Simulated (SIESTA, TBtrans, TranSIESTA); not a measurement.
# Transport through 4 layers of Au in Al(111), on the host's in-plane sites (partly relaxed at zero bias, lead layers held), part 5 of 5

How does 4 layers of Au in Al(111), on the host's in-plane sites (partly relaxed at zero bias, lead layers held) carry current as the voltage rises? The current runs along the third cell vector; the first and last atoms are layers of the leads.

SIESTA 5.4.2, TranSIESTA 5.4.2 and TBtrans 5.4.2; PBE, numerical atomic orbitals (SZP), PseudoDojo norm-conserving files converted to PSML; periodic bulk run (the session's first sound run).

So far, transmission at the Fermi level: step 5 (T(E) at 0 V, case first run) 0.586; step 7 (bias 0.1 V) 0.586; step 9 (bias 0.2 V) 0.586; step 12 (bias 0.3 V) 0.580.

## (15) The junction at zero bias: split = 0.1

This step: PBE, numerical atomic orbitals (SZP), PseudoDojo norm-conserving files converted to PSML; open system by non-equilibrium Green functions (TranSIESTA 5.4.2).

Changed here: split 0.1. The split norm shapes the second zeta. The electrode was run again at this level first.

DEV.fdf

```
SystemLabel DEV
NumberOfAtoms 18
NumberOfSpecies 2
%block ChemicalSpeciesLabel
  1 13 Al
  2 79 Au
%endblock ChemicalSpeciesLabel
LatticeConstant 1.0 Ang
%block LatticeVectors
  2.856711 0.000000 0.000000
  1.428356 2.473985 0.000000
  0.000000 0.000000 42.914871
%endblock LatticeVectors
AtomicCoordinatesFormat Ang
%block AtomicCoordinatesAndAtomicSpecies
  0.000000 0.000000 1.166248 1
  1.428356 0.824662 3.498743 1
  2.856711 1.649323 5.831238 1
  0.000000 0.000000 8.175582 1
  1.428356 0.824662 10.566768 1
  2.856712 1.649323 12.953999 1
  0.000000 0.000000 15.225312 2
  1.428356 0.824662 17.829667 2
  2.856711 1.649323 20.420963 2
  0.000000 0.000000 23.023688 2
  1.428355 0.824662 25.295891 1
  2.856711 1.649323 27.683139 1
  0.000000 0.000000 30.073829 1
  1.428356 0.824662 32.415825 1
  2.856711 1.649323 34.747527 1
  0.000000 0.000000 37.083633 1
  1.428356 0.824662 39.416128 1
  2.856711 1.649323 41.748623 1
%endblock AtomicCoordinatesAndAtomicSpecies
XC.Functional GGA
XC.Authors PBE
PAO.BasisSize SZP
PAO.EnergyShift 0.01 Ry
PAO.SplitNorm 0.1
Mesh.Cutoff 300 Ry
ElectronicTemperature 300 K
Spin non-polarized
MaxSCFIterations 200
SCF.MustConverge true
SCF.DM.Tolerance 0.002
SCF.H.Tolerance 0.03 eV
TS.SCF.DM.Tolerance 0.0001
TS.SCF.H.Tolerance 2.205e-04 Ry
SCF.Mixer.Method Pulay
SCF.Mixer.Weight 0.05
SCF.Mixer.History 10
WriteMullikenPop 1
%block kgrid.MonkhorstPack
  10 0 0 0.0
  0 10 0 0.0
  0 0 2 0.0
%endblock kgrid.MonkhorstPack
%block TS.Elecs
  Left
  Right
%endblock TS.Elecs
%block TS.Elec.Left
  HS ELEC.TSHS
  DM-init bulk
  chemical-potential Left
  semi-inf-direction -A3
  electrode-position 1
  bulk true
  Eta 0.0001 eV
  Out-of-core true
  tbt.Out-of-core false
%endblock TS.Elec.Left
%block TS.Elec.Right
  HS ELEC.TSHS
  DM-init bulk
  chemical-potential Right
  semi-inf-direction +A3
  electrode-position end -1
  bulk true
  Eta 0.0001 eV
  Out-of-core true
  tbt.Out-of-core false
%endblock TS.Elec.Right
%block TS.ChemPots
  Left
  Right
%endblock TS.ChemPots
%block TS.ChemPot.Left
  mu V/2
  contour.eq
    begin
      C-Left
      T-Left
    end
%endblock TS.ChemPot.Left
%block TS.Contour.C-Left
  part circle
  from -130.0 eV + V/2 to -10 kT + V/2
  points 40
  method g-legendre
%endblock TS.Contour.C-Left
%block TS.Contour.T-Left
  part tail
  from prev to inf
  points 10
  method g-fermi
%endblock TS.Contour.T-Left
%block TS.ChemPot.Right
  mu -V/2
  contour.eq
    begin
      C-Right
      T-Right
    end
%endblock TS.ChemPot.Right
%block TS.Contour.C-Right
  part circle
  from -130.0 eV - V/2 to -10 kT - V/2
  points 40
  method g-legendre
%endblock TS.Contour.C-Right
%block TS.Contour.T-Right
  part tail
  from prev to inf
  points 10
  method g-fermi
%endblock TS.Contour.T-Right
TS.Elecs.Neglect.Principal true
TS.Contours.Eq.Pole 2.5 eV
%block TS.Contours.nEq
  neq
%endblock TS.Contours.nEq
%block TS.Contour.nEq.neq
  part line
  from -|V|/2 - 5 kT to |V|/2 + 5 kT
  delta 0.02 eV
  method mid-rule
%endblock TS.Contour.nEq.neq
Diag.ParallelOverK true
SaveElectrostaticPotential true
DM.UseSaveDM true
SolutionMethod transiesta
TS.Voltage 0 eV
TS.SCF.dQ.Converge false
TS.Contours.nEq.Eta 0.005 eV
```

Launch:

```
OMP_NUM_THREADS=1 mpirun -n 4 siesta DEV.fdf > main.v0.scf0.out
```

Log:

```text
[...]
initatomlists: Number of atoms, orbitals, and projectors:     18   178   352
siesta: k-grid: Number of k-points = 116
ts: Voltage                                         =    0.0000 Volts
Attempting to read DM, EDM from TSDE file... Failed...
Attempting to read DM from file... Failed...
InitMesh: MESH = 30 x 30 x 450 = 405000
[...]
iscf     Eharris(eV)        E_KS(eV)     FreeEng(eV)     dDmax    Ef(eV) dHmax(eV)
[...]
ts-scf:   14   -17201.293256   -17201.294407   -17201.294407  0.000084 -4.819949  0.007624
[...]
ts-scf:   16   -17201.296832   -17201.295894   -17201.295894  0.000046 -4.819949  0.004587
ts-q:    99.397     8.388     0.602     8.388     0.610 -0.294E-02
ts-scf:   17   -17201.296259   -17201.296065   -17201.296065  0.000020 -4.819949  0.001709
[...]
SCF Convergence by DM+H criterion
max |DM_out - DM_in|         :     0.0000202265
max |H_out - H_in|      (eV) :     0.0017085458
     Q(TS) - Q(dev)          :    -0.0029377375
SCF cycle converged after 17 iterations
Total charge                  [Q]  :    117.99706
Excess charge                [dQ]  : -2.93774E-03
siesta:         Total =  -17002.802403
siesta:         Fermi =      -4.819949
Job completed
```

Wall time 4.1 min (4 MPI ranks of Arm Neoverse V2, shared host); peak memory 1.1 GiB.

Numbers from this step:

```yaml
excess_charge_of_the_open_region: -0.00294 e
```

The open region is not held to a fixed charge; it ends 0.0029 electron under neutrality, which is small. The largest force on an atom between the electrode layers and over 3 Å from them is 0.63 eV/Å.

## (16) Transmission at zero bias: split = 0.1

This step: PBE, numerical atomic orbitals (SZP), PseudoDojo norm-conserving files converted to PSML; open system by non-equilibrium Green functions (TBtrans 5.4.2).

TBT.fdf

```
TS.Voltage 0 eV
%block TBT.k
  18 0 0 0.0
  0 18 0 0.0
  0 0 1 0.0
%endblock TBT.k
%block TBT.Contour.line
  from -1.02 eV to 1.02 eV
  delta 0.04 eV
  method mid-rule
%endblock TBT.Contour.line
TBT.T.Bulk true
TBT.DOS.Gf true
TBT.T.Eig 0
TBT.Elecs.Eta 0.0001 eV
%include DEV.fdf
```

Launch:

```
OMP_NUM_THREADS=1 mpirun -n 4 tbtrans TBT.fdf > main.v0.tbt0.out
```

Log:

```text
[set-up: chosen lines alone; mixer, timer, moment and ruler lines and repeats of a warning are left out throughout]
                           *  WELCOME TO TBtrans  *
reinit: Reading from file TBT.fdf
reinit: System Label: DEV
tbt: Number of transport k-points = 164
tbt: Electronic temperature (reference)             =  300.0000 K
tbt: No applied bias
tbt:           >> Electrodes <<
tbt: >> Left
tbt:   Chemical shift                               =    0.000000 eV
tbt:   Electronic temperature                       =  300.000000 K
[...]
Overlap          :  S(25,4408)|@R=2 =   0.00
 Right principal cell is extending out with 384 elements:
    Atom 1 connects with atom 3
    Orbital 7 connects with orbital 25
    Hamiltonian value: |H(7,6802)|@R=-2 =  0.108E-06 eV
    Overlap          :  S(7,6802)|@R=-2 =   0.00
Region (12): [A]-device
  [ 4 -- 15 ]
  [ 1 -- 3 ]
  [ 4 -- 6 ]
  [ 16 -- 18 ]
  [ 12 -- 15 ]
Region (4): [TRI] device region
tbt: [memory] sum of electrode and sparse: 6.570 MB
tbt: Estimated file size of DEV.TBT.nc: 5.785 MB
[...]
Currents (ensure entire Fermi function window):
Left -> Right, V [V] / I [A]:  0.00000     V /  0.00000     A
Left -> Right, V [V] / P [W]:  0.00000     V /  0.00000     W
```

The job ended after 11 s (4 MPI ranks; peak memory 0.2 GiB).

Numbers from this step:

```yaml
transmission_at_the_fermi_level: 0.5857
```

One spin. Table of transmission by energy, zero at the Fermi level:

| energy (eV) | transmission |
| --- | --- |
| -1.000 | 0.554 |
| -0.920 | 0.579 |
| -0.800 | 0.588 |
| -0.720 | 0.590 |
| -0.600 | 0.564 |
| -0.520 | 0.560 |
| -0.400 | 0.563 |
| -0.320 | 0.587 |
| -0.200 | 0.587 |
| -0.160 | 0.597 |
| -0.120 | 0.582 |
| 0.000 | 0.586 |
| 0.120 | 0.636 |
| 0.200 | 0.667 |
| 0.240 | 0.691 |
| 0.320 | 0.676 |
| 0.400 | 0.661 |
| 0.480 | 0.690 |
| 0.600 | 0.675 |
| 0.680 | 0.694 |
| 0.720 | 0.677 |
| 0.800 | 0.691 |
| 0.840 | 0.702 |
| 0.880 | 0.701 |
| 1.000 | 0.690 |

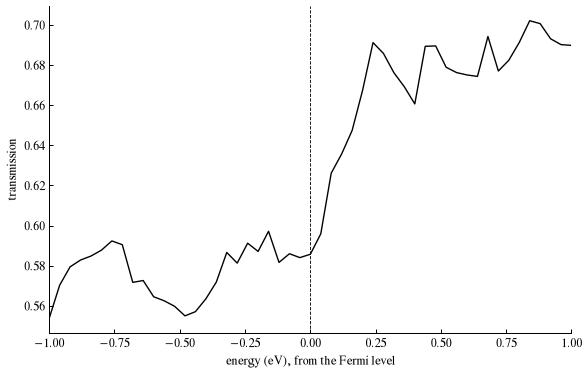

Transmission, plotted against energy.

The conductance is 0.592 G0, within 0.5 % of that of the case first run. Per area that is a resistance of 0.00154 Ω µm², or 0.856 fΩ m² once the contact resistance of the lead's 1.330 channels (thermal mean) is taken off.

## (17) The I-V curve, case split 0.1

This step: PBE, numerical atomic orbitals (SZP), PseudoDojo norm-conserving files converted to PSML; open system by non-equilibrium Green functions (SIESTA post-processed).

Current through one cell, both spins against bias:

| bias (V) | self-consistent (μA) | from the zero-bias transmission (μA) |
| --- | --- | --- |
| 0.0000 | 0 | 0 |
| 0.1000 | 4.58 | 4.60 |
| 0.2000 | 9.14 | 9.26 |

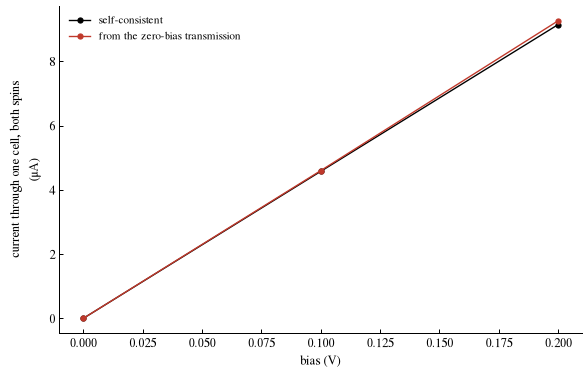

Current through one cell, both spins, plotted against bias.

## (18) What came out

| Quantity | Value |
| --- | --- |
| conductance, first run | 0.592 G₀ |
| conductance, split 0.1 | 0.592 G₀ |
| current at 0.3 V, first run | 13.7 μA |
| current at 0.2 V, split 0.1 | 9.14 μA |

**Reading.** The junction conducts 0.592 G0 at zero bias and carries 13.7 μA at 0.3 V. In the case first run the junction passes 44 % of what the lead's channels allow. At 0.3 V the self-consistent current is 0.98 times what the zero-bias transmission gives. At 0.3 V, 63 % of the bias drops between the leads' faces. The relaxation did not reach its force limit, so the geometry of all these runs is only partly relaxed. The transverse mesh and the energy step were not refined, so the conductance is not shown to be converged. TranSIESTA warns that the electrodes have fewer than the 20 k-points along the current that it recommends. The film keeps the host's in-plane lattice and layer stacking, a strained phase that need not be stable. Spin-orbit coupling is left out. Of the session's 19 records, 5 are not shown: repeated electrode runs and relaxations, cycles of the same form as earlier ones, some side tests of settings, or summaries that rest on unsound runs.

[Logs are printed without paths, hosts, clocks, repeated set-up lines and the standing remarks that a program may print on its own settings, such as how far it seeks lower states.]

[Hosts, paths, dates, database ids (printed as entryN), source tags and the programs' standing remarks are cut or masked in the printed files.]

[The hand estimate by Mott's formula is printed only where it lies within 25 % of the full integral.]
